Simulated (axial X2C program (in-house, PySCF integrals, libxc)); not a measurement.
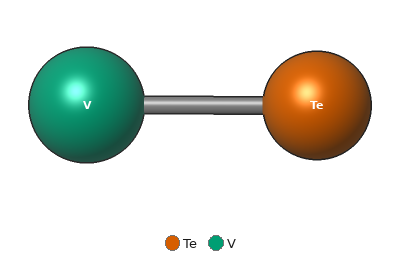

Fig. 1: The molecule at the reference distance of 2.427 Å.

# Run report: TeV, relativistic diatomic calculation

TeV, single determinant with M_S = 3/2 and |Λ| = 0. Computed at this level: PBEsol, spin-free X2C-1e, Te dyall-cv3z, V dyall-cv3z (cores contracted) (axial X2C program (in-house, PySCF integrals, libxc)).

## Input
```
{"zs": [52, 23], "q": 0, "bas": ["dyall-cv3z", "dyall-cv3z"], "levels": ["PBE0", "HF", "PBEsol"], "cc": true, "r0": 2.4, "thr": -1.0, "nmax": 90, "npts": 10, "nst": 2, "ntry": 6}
```

The line is the task of a batch: nuclear charges, charge, bases, the levels to run, a first guess of the distance and further settings. This report covers PBEsol without spin-orbit coupling. The log is that of the reference distance 2.427 Å.

Launched within a batch (the task file carries these settings):
```bash
python <driver script> task.json out
```

## Log
```
spin-free X2C-1e  PBEsol
basis functions 240  fitting functions 1270  grid points 5800
iter        total energy     max residual
   1      -7738.449244249     5.84e-01
   2      -7738.455378949     3.77e-01
   3      -7738.460425070     2.68e-02
   4      -7738.461121447     4.29e-02
   5      -7738.461546187     5.59e-03
   6      -7738.461633889     9.34e-04
   7      -7738.461644024     1.21e-03
   8      -7738.461645228     2.69e-04
   9      -7738.461645850     2.26e-04
  10      -7738.461645919     4.95e-05
  11      -7738.461645944     7.92e-06
  12      -7738.461645945     6.56e-06
converged
one-electron -11147.90961655  Coulomb 3367.37203360  exact exchange 0.00000000  xc functional -218.69701077  nuclear repulsion 260.77294778
```

## The points of the curve

```csv
R (Å),E (hartree),"dipole (D; origin at the first atom, positive when the second is positive)",highest filled (eV),lowest empty (eV)
2.281,−7738.458374,4.25,−4.07,−3.52
2.354,−7738.461591,4.43,−4.12,−3.60
2.427,−7738.461646,4.59,−4.17,−3.68
2.512,−7738.458828,4.76,−4.21,−3.76
2.597,−7738.453861,4.90,−4.24,−3.83
```

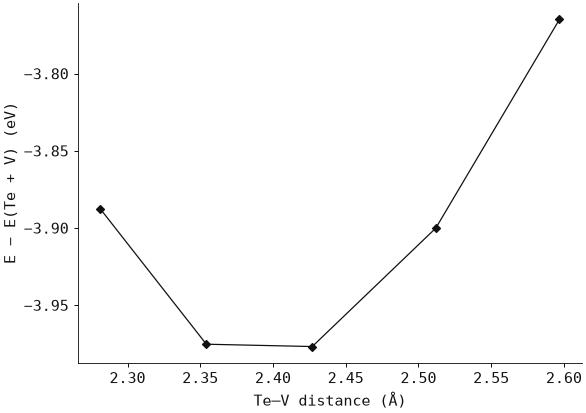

Fig. 2: Energy at 5 bond lengths, for one set of occupations held fixed; the line joins the points. A polynomial of degree 3 through 5 points gives rₑ = 2.391 Å, ωₑ = 320.3 cm⁻¹ and Bₑ = 0.08057 cm⁻¹. The minimum lies 3.99 eV below Te + V, each computed as one determinant at the same level.

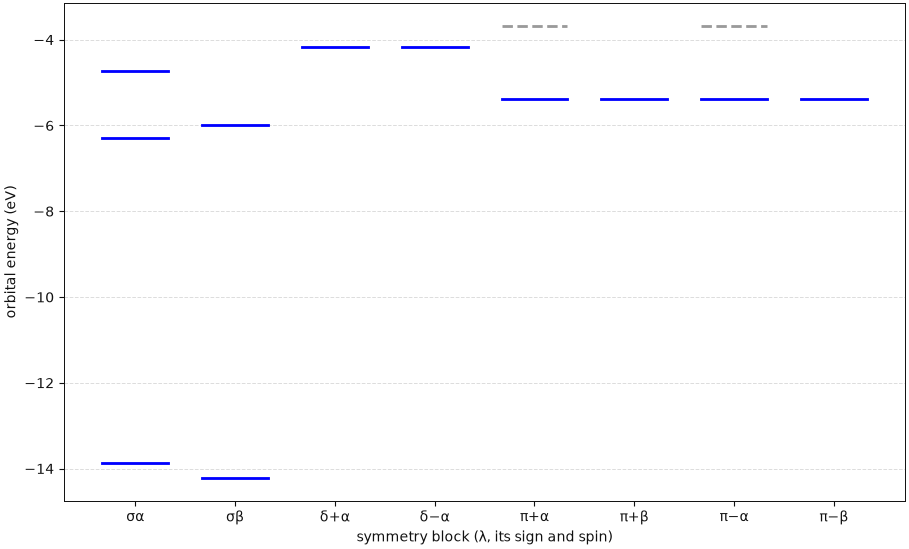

Fig. 3: Orbital energies near the frontier at 2.43 Å, filled (solid) and empty (dashed); a label such as π−α means λ = −1 and α spin. The highest filled orbital (δ+α; 100 % V d) lies at −4.17 eV, the lowest empty one (π+α; 56 % V d, 28 % Te p) at −3.68 eV.

## Summary

- outcome: converged
- bond length rₑ: 2.391 Å
- ωₑ: 320.3 cm⁻¹
- energy at the minimum: −7738.46196 hartree
- depth below the fragments: 3.99 eV
- largest ⟨S²⟩ along the curve: 4.21
- hardware: 1 thread of Intel Xeon @ 2.50GHz (Skylake/Cascade Lake), 16 GiB of memory available, shared host
- wall time: 8.8 s
- peak memory: 0.7 GiB

## Remarks

⟨S²⟩ reaches 4.21 where a pure state of this multiplicity has 3.75, so the determinant is spin-contaminated. Caveats: 5 of the 10 points asked for were kept.
